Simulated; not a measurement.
AlAsH₄···CH₄O

```xyz
12

Al   -0.6148    1.5478    1.0765
O    -0.8748   -1.2191   -0.4211
C     0.1629   -2.1628   -0.1264
H    -2.1034    2.0843    1.2999
H     0.1881    0.8283    2.2496
H    -0.6494   -0.7680   -1.2571
As    0.4014    1.8242   -1.0998
H     0.2379   -2.9562   -0.9042
H    -0.0935   -2.6452    0.8354
H     1.1627   -1.6836   -0.0117
H     1.8395    1.7886   -0.5426
H     0.3431    3.3614   -1.0985
```

Not at a stationary point (largest force 0.5 eV/Å).

Level of theory: UKS BLYP-D4/def2-SVP.

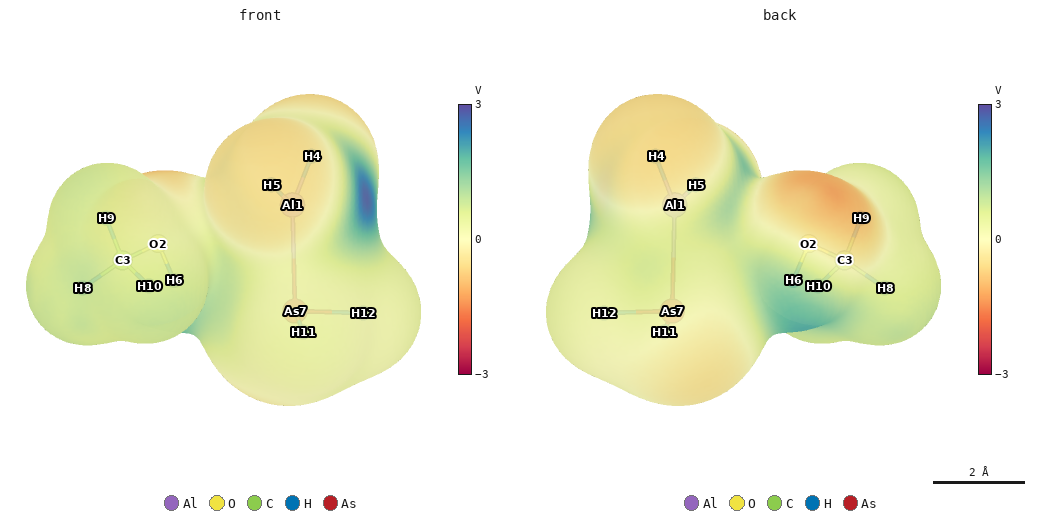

Figure 1. The molecular electrostatic potential painted on the density surface at 0.002 e/bohr³, seen from the front and from behind; red is negative and blue positive.

**Describe the electrostatic potential map.**

The most negative region (about −1.2 V, or −28 kcal/mol for a unit charge) lies over O2, the most positive (about +2.6 V, or +60 kcal/mol for a unit charge) over Al1. O2 is a likely acceptor of a hydrogen bond.

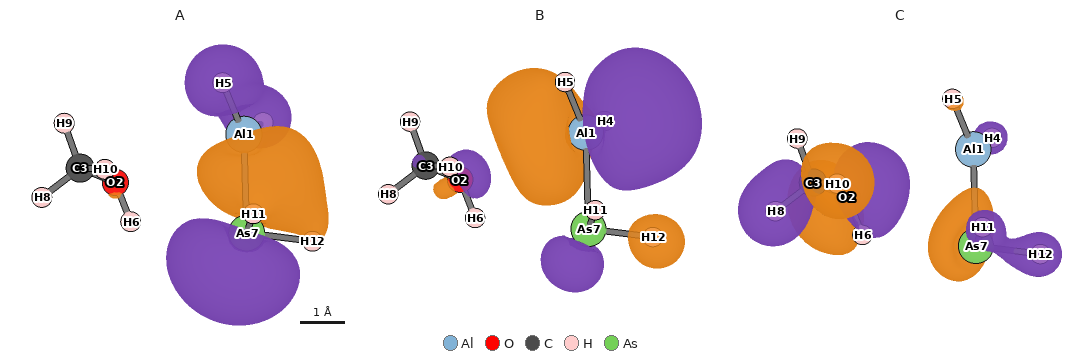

Figure 2. Three frontier orbitals at ±0.08 Å⁻³ᐟ² (orange and purple are the two phases), in no order.

**Order the three orbitals by energy and name them.**

C is the HOMO−1 (−6.40 eV). Its weight (Hirshfeld) is mainly on O2 (about 60 %) and C3 (about 10 %). A is the HOMO (−5.77 eV). By Hirshfeld shares it lies mainly on As7 (about 65 %) and Al1 (about 20 %). B is the LUMO (−1.80 eV). By Hirshfeld shares it lies mainly on Al1 (about 70 %) and As7 (about 10 %).

**What is the HOMO–LUMO gap?**

3.97 eV between the orbital energies.

Time and hardware: the BLYP-D4/def2-SVP relaxation behind this (12 atoms in its input) took 78 s of wall time on 4 threads of Arm Neoverse N1, with a peak memory of 0.21 GiB. Command: `dft run input.yaml --threads 4 --pin off --max-ram 5120MiB --backend cpu --events-out ev --progress --plain --runs-dir out`. The host was shared, so the time is rough. The program was a development build.
